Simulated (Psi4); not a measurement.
**NF3 (nitrogen trifluoride) at MP2/6-31G(d) (density fitting, density fitting for correlation, spherical functions, sweep point 7)**

What is the vertical electron affinity of NF3 (nitrogen trifluoride) at MP2/6-31G* (density fitting, density fitting for correlation, spherical functions, sweep point 7)? 

The results are computed with Psi4 1.11.

4 further runs of the same task are left out: 4 set aside as unsound or not needed.

### Step 1. The molecule

NF3 has 4 atoms, charge 0, and is taken as a singlet. As SMILES, `FN(F)F`. The shape is that of a PBE0-D4/def2-TZVP optimisation.

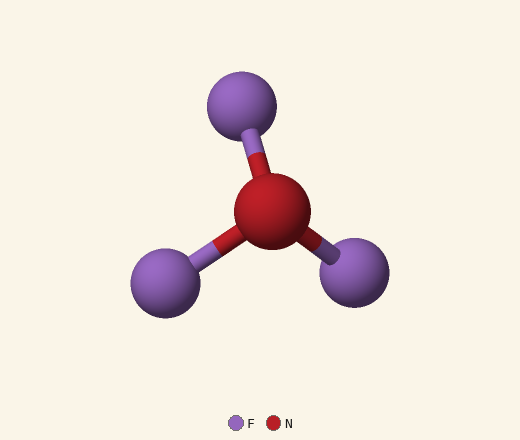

The structure, seen from a chosen angle (fluorine purple, nitrogen red).

### Step 2. A single-point energy at MP2/6-31G(d) (density fitting, density fitting for correlation, spherical functions, sweep point 7)

job.py

```python
import psi4

psi4.set_memory(1600000000)
psi4.set_num_threads(1)
psi4.core.set_output_file('f3n.out', False)

geom = psi4.geometry("""
0 1
F      1.16031074     0.00064251     2.01620549
N      0.66786701    -0.14012319    -0.50313958
F     -1.20239494    -1.90199045    -0.59004809
F     -0.62578281     2.04149003    -0.92301783
units au
symmetry c1
""")

psi4.set_options(dict(reference='rhf', puream=True, scf_type='df', num_frozen_docc=4, d_convergence=1e-10, e_convergence=1e-10))

e = psi4.energy("mp2/6-31G*")
print('E =', round(e, 9))
```

Command:

```bash
$ python job.py
```

f3n.out:

```text
[...]
  Running in c1 symmetry.
[...]
  Nuclear repulsion =  134.276059561418833
[...]
  Multiplicity = 1
[...]
  Nalpha       = 17
  Nbeta        = 17
[...]
    Number of basis functions: 56
[...]
   @DF-RHF iter   1:  -352.38042230066605   -5.77687e-01   1.07384e-02 ADIIS/DIIS
[...]
   @DF-RHF iter  15:  -352.53194938591764   -2.27374e-13   5.55827e-11 DIIS
[...]
    Orbital Energies [Eh]
    ---------------------
    Doubly Occupied:
       1A    -26.384137     2A    -26.384134     3A    -26.384127
       4A    -15.906853     5A     -1.794868     6A     -1.651829
       7A     -1.651820     8A     -1.111032     9A     -0.847905
      10A     -0.847903    11A     -0.841264    12A     -0.733823
      13A     -0.733820    14A     -0.674503    15A     -0.674499
      16A     -0.672560    17A     -0.547061
[...]
  @DF-RHF Final Energy:  -352.53194938591764
   => Energetics <=
    Nuclear Repulsion Energy =            134.2760595614188333
    One-Electron Energy =                -757.9317450859255132
    Two-Electron Energy =                 271.1237361385890381
    Total Energy =                       -352.5319493859176418
[...]
 Multipole Moments:
 ------------------------------------------------------------------------------------
     Multipole            Electronic (a.u.)      Nuclear  (a.u.)        Total (a.u.)
 ------------------------------------------------------------------------------------
 L = 1.  Multiply by 2.5417464519 to convert [e a0] to [Debye]
 Dipole X            :         -0.1652505            0.2619290            0.0966785
 Dipole Y            :          0.0347174           -0.0549564           -0.0202390
 Dipole Z            :          0.1245035           -0.1973249           -0.0728214
 Magnitude           :                                                    0.1227163
[...]
```

Standard output:

```text
E = -353.215190904
```

Wall time 3.6 s (1 thread of Intel Xeon at 2.70GHz, shared host); peak memory 0.19 GiB.

### Step 3. The doublet anion

job.py

```python
import psi4

psi4.set_memory(1600000000)
psi4.set_num_threads(1)
psi4.set_output_file('run.log', False)

m = psi4.geometry("""
-1 2
F      1.16031074     0.00064251     2.01620549
N      0.66786701    -0.14012319    -0.50313958
F     -1.20239494    -1.90199045    -0.59004809
F     -0.62578281     2.04149003    -0.92301783
units au
symmetry c1
""")

psi4.set_options({
    'reference': 'uhf',
    'puream': True,
    'scf_type': 'df',
    'num_frozen_docc': 4,
    'd_convergence': 1e-10,
    'e_convergence': 1e-10,
    'maxiter': 100,
})

result, w = psi4.energy("mp2/6-31G*", molecule=m, return_wfn=True)
print('E =', round(result, 9))
```

Command:

```bash
$ python job.py
```

run.log:

```text
[...]
  Running in c1 symmetry.
[...]
  Nuclear repulsion =  134.276059561418833
[...]
  Multiplicity = 2
[...]
  Nalpha       = 18
  Nbeta        = 17
[...]
    Number of basis functions: 56
[...]
   @DF-UHF iter   1:  -352.26981634980109   -4.67081e-01   8.02455e-03 ADIIS/DIIS
[...]
   @DF-UHF iter  41:  -352.34903944012211    1.70530e-13   5.65158e-11 DIIS
[...]
   @S^2 Observed:                7.676292485E-01
[...]
    Orbital Energies [Eh]
    ---------------------
    Alpha Occupied:
       1A    -26.037278     2A    -26.037274     3A    -25.934309
       4A    -15.433972     5A     -1.442453     6A     -1.318309
       7A     -1.299346     8A     -0.776336     9A     -0.558888
      10A     -0.501301    11A     -0.487670    12A     -0.405794
      13A     -0.404596    14A     -0.350256    15A     -0.321261
      16A     -0.300609    17A     -0.197085    18A      0.094730
    Alpha Virtual:
      19A      0.617605    20A      0.626431    21A      1.085799
      22A      1.137174    23A      1.178597    24A      1.305061
      25A      1.644051    26A      1.661999    27A      1.700648
[...]
  @DF-UHF Final Energy:  -352.34903944012211
   => Energetics <=
    Nuclear Repulsion Energy =            134.2760595614188333
    One-Electron Energy =                -770.2333074984424002
    Two-Electron Energy =                 283.6082084969014545
    Total Energy =                       -352.3490394401221124
  UHF NO Occupations:
  HONO-2 :   16  A 1.9990275
  HONO-1 :   17  A 1.9937382
[...]
 Multipole Moments:
 ------------------------------------------------------------------------------------
     Multipole            Electronic (a.u.)      Nuclear  (a.u.)        Total (a.u.)
 ------------------------------------------------------------------------------------
 L = 1.  Multiply by 2.5417464519 to convert [e a0] to [Debye]
 Dipole X            :         -0.2562103            0.2619290            0.0057187
 Dipole Y            :          0.3763585           -0.0549564            0.3214022
 Dipole Z            :          0.4169833           -0.1973249            0.2196584
 Magnitude           :                                                    0.3893351
[...]
```

On the terminal:

```text
E = -353.020446614
```

Run time: 3.6 s. Hardware: 1 thread of Intel Xeon at 2.70GHz, shared host; peak memory 0.2 GiB.

### Step 4. Results

At MP2/6-31G* (density fitting, density fitting for correlation, spherical functions, sweep point 7), 4 core orbitals frozen:

| quantity | value |
| --- | --- |
| singlet NF3: total energy | -353.21519 Eh |
| singlet NF3: HOMO energy (Hartree–Fock orbitals) | -14.89 eV |
| singlet NF3: LUMO energy (Hartree–Fock orbitals) | 7.14 eV |
| singlet NF3: HOMO–LUMO gap (Hartree–Fock orbitals) | 22.03 eV |
| singlet NF3: correlation energy (4 core orbitals frozen) | -683.2 mEh |
| doublet anion: total energy | -353.02045 Eh |
| doublet anion: HOMO energy (Hartree–Fock orbitals) (highest over α and β) | 2.58 eV |
| doublet anion: LUMO energy (Hartree–Fock orbitals) (lowest over α and β) | 16.81 eV |
| doublet anion: correlation energy (4 core orbitals frozen) | -671.4 mEh |
| doublet anion: ⟨S²⟩ of the reference determinant | 0.768 |
| vertical electron affinity (to the doublet anion) | -5.299 eV |

What this shows: The anion lies 5.30 eV (511 kJ/mol) above the neutral: the electron isn't bound at this level, and such a value depends on the basis. Without diffuse functions anions come out too high. The HOMO (doublet anion) lies at positive energy, 2.58 eV: the electron is unbound at this level or held by a compact basis; values depend on the basis.
